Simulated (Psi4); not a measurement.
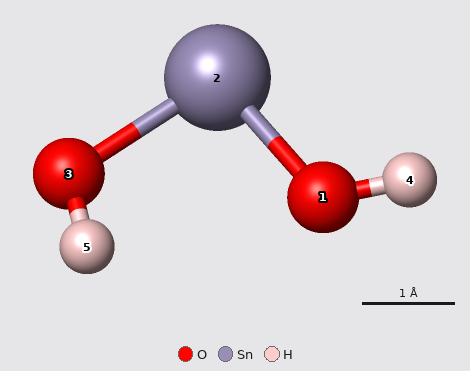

Fig. 1: The structure as given in the input (ball-and-stick view, seen at a tilt; atoms are numbered from 1 in the order of the input). Sticks mark near contacts.

**Property calculation of SnH2O2**

System: SnH2O2, SMILES [OH][Sn][OH].
Method: wB97X-3c/vDZP, RKS, core potentials vDZP (Psi4 1.11).

The geometry comes from this level: PBE0-D4/def2-TZVP.

What the program printed:
```
Psi4 1.11 release

   => Loading Basis Set <=

    Name: VDZP
    Role: ORBITAL
    Keyword: BASIS

    !!!  WARNING: ECP capability is in beta. Please check occupations closely.  !!!

   => WB97X3C: Empirical Dispersion <=

        a1 =       0.246400
        a2 =       4.737000
       alp =      16.000000
        s6 =       1.000000
        s8 =       0.000000
        s9 =       1.000000
        ga =       3.000000
        gc =       2.000000
        wf =       6.000000

         ---------------------------------------------------------
                                   SCF
                              RKS Reference
                        1 Threads,   1525 MiB Core
         ---------------------------------------------------------

  ==> Geometry <==

    Molecular point group: c1
    Full point group: C1

    Geometry (in Angstrom), charge = 0, multiplicity = 1:

       Center              X                  Y                   Z               Mass
    ------------   -----------------  -----------------  -----------------  -----------------
         O           -0.984300000000     0.177800000000    -0.613800000000    15.994914619570
         SN          -0.153700000000    -0.943900000000     0.800900000000   119.902201630000
         O            1.561800000000     0.002900000000     0.636100000000    15.994914619570
         H           -1.901200000000    -0.005600000000    -0.831400000000     1.007825032230
         H            1.527200000000     0.695100000000    -0.033300000000     1.007825032230

  Running in c1 symmetry.

  Rotational constants: A =      0.24287  B =      0.08786  C =      0.06453 [cm^-1]
  Rotational constants: A =   7281.03685  B =   2634.00689  C =   1934.47631 [MHz]
  Nuclear repulsion =   30.028407560083153

  Charge       = 0
  Multiplicity = 1
  Electrons    = 18
  Nalpha       = 9
  Nbeta        = 9

  ==> Algorithm <==

  SCF Algorithm Type is DF.
  DIIS enabled.
  MOM disabled.
  Fractional occupation disabled.
  Guess Type is SAD.
  Energy threshold   = 1.00e-06
  Density threshold  = 1.00e-06
  Integral threshold = 1.00e-12

  ==> Primary Basis <==

  Basis Set: VDZP
    Blend: VDZP
    Number of shells: 21
    Number of basis functions: 49
    Number of Cartesian functions: 52
    Spherical Harmonics?: true
    Max angular momentum: 2

  Core potential: VDZP
    Number of shells: 13
    Number of ECP primitives: 15
    Number of ECP core electrons: 50
    Max angular momentum: 4

  ==> DFT Potential <==

   => LibXC <=

    Version 7.1.2

   => Composite Functional: WB97X3C <=

    Deriv               =              1
    GGA                 =           TRUE
    Meta                =          FALSE

    Exchange Hybrid     =           TRUE
    MP2 Hybrid          =          FALSE

   => Exchange-Correlation Functionals <=

    1.0000   wB97X-V range-separated functional

   => Exact (HF) Exchange <=

    0.8330            HF,LR [omega = 0.3000]
    0.1670               HF

   => LibXC Density Thresholds  <==

    XC_HYB_GGA_XC_WB97X_V:  1.00E-14

   => Molecular Quadrature <=

    Radial Scheme          =       TREUTLER
    Pruning Scheme         =           NONE
    Nuclear Scheme         =       TREUTLER

    Blocking Scheme        =         OCTREE
    BS radius alpha        =              1
    Pruning alpha          =              1
    Radial Points          =             75
    Spherical Points       =            302
    Total Points           =         109305
    Total Blocks           =            860
    Max Points             =            256
    Max Functions          =             49
    Weights Tolerance      =       1.00E-15

   => Loading Basis Set <=

    Name: (VDZP AUX)
    Role: JKFIT
    Keyword: DF_BASIS_SCF

  ==> Integral Setup <==

  DFHelper Memory: AOs need 0.024 GiB; user supplied 0.965 GiB.
  SCF_SUBTYPE=INCORE selected. In-core MEM_DF algorithm will be used.
  Using in-core AOs.

  ==> MemDFJK: Density-Fitted J/K Matrices <==

    J tasked:                   Yes
    K tasked:                   Yes
    wK tasked:                  Yes
    Omega:                3.000E-01
    Memory [MiB]:               988
    Algorithm:                 Core
    Schwarz Cutoff:           1E-12
    Mask sparsity (%):       0.0000
    Fitting Condition:        1E-10

   => Auxiliary Basis Set <=

  Basis Set: (VDZP AUX)
    Blend: DEF2-UNIVERSAL-JKFIT
    Number of shells: 108
    Number of basis functions: 408
    Number of Cartesian functions: 535
    Spherical Harmonics?: true
    Max angular momentum: 5

  Cached 100.0% of DFT collocation blocks in 0.152 [GiB].

  Minimum eigenvalue in the overlap matrix is 1.6294352053E-02.
  Reciprocal condition number of the overlap matrix is 3.4896195603E-03.
    Using symmetric orthogonalization.

  ==> Pre-Iterations <==

  SCF Guess: Superposition of Atomic Densities via on-the-fly atomic UHF (no occupation information).

   -------------------------
    Irrep   Nso     Nmo
   -------------------------
     A         49      49
   -------------------------
    Total      49      49
   -------------------------

  ==> Iterations <==

                           Total Energy        Delta E     RMS |[F,P]|

   @DF-RKS iter SAD:   -34.08414508618245   -3.40841e+01   0.00000e+00
   @DF-RKS iter   1:   -35.64017720366797   -1.55603e+00   2.98708e-02 ADIIS/DIIS
   @DF-RKS iter   2:   -33.34871331400195    2.29146e+00   5.14785e-02 ADIIS/DIIS
   @DF-RKS iter   3:   -36.70910879183388   -3.36040e+00   5.07723e-03 ADIIS/DIIS
   @DF-RKS iter   4:   -36.73594745583307   -2.68387e-02   2.16517e-03 ADIIS/DIIS
   @DF-RKS iter   5:   -36.74074955661096   -4.80210e-03   8.05912e-04 ADIIS/DIIS
   @DF-RKS iter   6:   -36.74176432441807   -1.01477e-03   1.31623e-04 ADIIS/DIIS
   @DF-RKS iter   7:   -36.74182593632446   -6.16119e-05   3.95698e-05 DIIS
   @DF-RKS iter   8:   -36.74183130393173   -5.36761e-06   9.15270e-06 DIIS
   @DF-RKS iter   9:   -36.74183166543530   -3.61504e-07   1.51656e-06 DIIS
   @DF-RKS iter  10:   -36.74183167798733   -1.25520e-08   4.40217e-07 DIIS
  Energy and wave function converged.

  ==> Post-Iterations <==

   Electrons on quadrature grid:
      Ntotal   =   17.9999713596 ; deviation = -2.864e-05

    Orbital Energies [Eh]
    ---------------------

    Doubly Occupied:

       1A     -1.087078     2A     -1.066512     3A     -0.630568
       4A     -0.579576     5A     -0.487740     6A     -0.438090
       7A     -0.438044     8A     -0.409177     9A     -0.356232

    Virtual:

      10A     -0.003754    11A      0.047867    12A      0.077802
      13A      0.117790    14A      0.139239    15A      0.281720
      16A      0.305310    17A      0.318245    18A      0.379959
      19A      0.384513    20A      0.412829    21A      0.463712
      22A      0.537512    23A      0.552956    24A      0.632230
      25A      0.702079    26A      0.724265    27A      0.741349
      28A      0.801868    29A      0.847989    30A      0.942085
      31A      1.086645    32A      1.123863    33A      1.148557
      34A      1.212226    35A      1.591368    36A      1.636650
      37A      1.913611    38A      1.927036    39A      1.971646
      40A      1.979416    41A      2.318259    42A      2.383273
      43A      2.406440    44A      2.418974    45A      2.618342
      46A      2.673074    47A      2.952910    48A      2.995268
      49A     10.446670

    Final Occupation by Irrep:
              A
    DOCC [     9 ]
    NA   [     9 ]
    NB   [     9 ]

  @DF-RKS Final Energy:   -36.74183167798733

   => Energetics <=

    Nuclear Repulsion Energy =             30.0284075600831528
    One-Electron Energy =                -119.4441714583114447
    Two-Electron Energy =                  57.8753485281028048
    DFT Exchange-Correlation Energy =      -5.1976236919550320
    Empirical Dispersion Energy =          -0.0037926159068017
    VV10 Nonlocal Energy =                  0.0000000000000000
    Total Energy =                        -36.7418316779873209

Computation Completed

Properties will be evaluated at   0.000000,   0.000000,   0.000000 [a0]

Properties computed using the SCF density matrix

 Multipole Moments:

 ------------------------------------------------------------------------------------
     Multipole            Electronic (a.u.)      Nuclear  (a.u.)        Total (a.u.)
 ------------------------------------------------------------------------------------

 L = 1.  Multiply by 2.5417464519 to convert [e a0] to [Debye]
 Dipole X            :         -5.6423809            4.6793398           -0.9630410
 Dipole Y            :          3.1953766           -3.7830427           -0.5876661
 Dipole Z            :         -4.5273844            4.6727258            0.1453414
 Magnitude           :                                                    1.1375076

 ------------------------------------------------------------------------------------

	total time  =          8 seconds =       0.13 minutes

Properties will be evaluated at   0.000000,   0.000000,   0.000000 [a0]
OEProp: No title given, name of density matrix used for the following properties is 'SCF density'

 Multipole Moments:

 ------------------------------------------------------------------------------------
     Multipole            Electronic (a.u.)      Nuclear  (a.u.)        Total (a.u.)
 ------------------------------------------------------------------------------------

 L = 1.  Multiply by 2.5417464519 to convert [e a0] to [Debye]
 Dipole X            :         -5.6423809            4.6793398           -0.9630410
 Dipole Y            :          3.1953766           -3.7830427           -0.5876661
 Dipole Z            :         -4.5273844            4.6727258            0.1453414
 Magnitude           :                                                    1.1375076

 L = 2.  Multiply by 1.3450342976 to convert [e a0^2] to [Debye ang]
 Quadrupole XX       :       -115.1956661           94.5967589          -20.5989072
 Quadrupole XY       :         -1.1077752            2.2484754            1.1407002
 Quadrupole XZ       :        -39.8441210           37.9359735           -1.9081475
 Quadrupole YY       :        -33.7027331           15.1295722          -18.5731609
 Quadrupole YZ       :         13.7140480          -13.1633118            0.5507362
 Quadrupole ZZ       :        -48.2527266           28.3768953          -19.8758314
 Traceless XX        :        -49.4786241           48.5623501           -0.9162740
 Traceless YY        :         32.0143089          -30.9048366            1.1094723
 Traceless ZZ        :         17.4643153          -17.6575135           -0.1931982

 ------------------------------------------------------------------------------------
  Mulliken Charges: (a.u.)
   Center  Symbol    Alpha    Beta     Spin     Total
       1     O     3.30773  3.30773  0.00000 -0.61547
       2    SN     1.50101  1.50101  0.00000  0.99797
       3     O     3.30356  3.30356  0.00000 -0.60713
       4     H     0.44425  0.44425  0.00000  0.11149
       5     H     0.44343  0.44343  0.00000  0.11313

   Total alpha =  9.00000, Total beta =  9.00000, Total charge =  0.00000

  Natural Orbital Occupations:

  Total Occupations:
  HONO-2 :    7  A    2.000
  HONO-1 :    8  A    2.000
  HONO-0 :    9  A    2.000
  LUNO+0 :   10  A    0.000
  LUNO+1 :   11  A    0.000
  LUNO+2 :   12  A    0.000
  LUNO+3 :   13  A    0.000

    Psi4 run time: 0:00:07.47
```

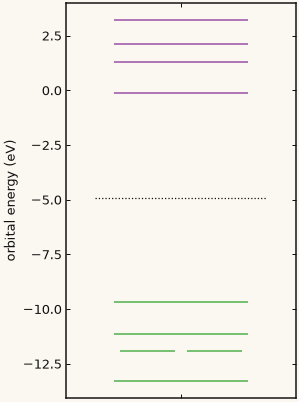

Fig. 2: Orbital energies near the frontier; the dotted line parts filled from empty levels, and levels within 0.02 eV of each other stand side by side. Highest filled −9.69 eV, lowest empty −0.10 eV, 9.59 eV apart.

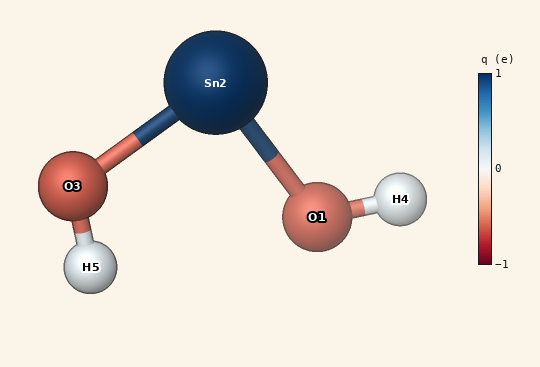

Fig. 3: Mulliken charges, as the colour of each atom (ball-and-stick view, seen at a tilt; atoms are numbered from 1 in the order of the input). By element: O −0.62 to −0.61, Sn +1.00 and H +0.11 e.

This output came from the following input.

Input (input.in):
```
memory 1.6 GB

molecule geom {
  O     -0.984300     0.177800    -0.613800
  Sn    -0.153700    -0.943900     0.800900
  O      1.561800     0.002900     0.636100
  H     -1.901200    -0.005600    -0.831400
  H      1.527200     0.695100    -0.033300
  no_reorient
  no_com
}

set {
  reference rks
  scf_type  df
}

e_tot, wfn = energy('wb97x-3c', return_wfn=True)
oeprop(wfn, 'NO_OCCUPATIONS', 'MULLIKEN_CHARGES', 'QUADRUPOLE')
```

Command:
```bash
psi4 -n 1 input.in input.out
```

Key numbers:

| quantity | value |
| --- | --- |
| outcome | converged |
| total energy | −36.741832 hartree |
| dispersion energy | −0.003793 hartree |
| basis functions | 49 |
| HOMO | −9.69 eV |
| LUMO | −0.10 eV |
| dipole moment | 2.89 D |
| hardware | 1 thread of Intel Xeon @ 2.50GHz (Skylake/Cascade Lake), 16 GiB of memory available, shared host |
| wall time | 9.3 s |
| peak memory | 0.39 GiB |
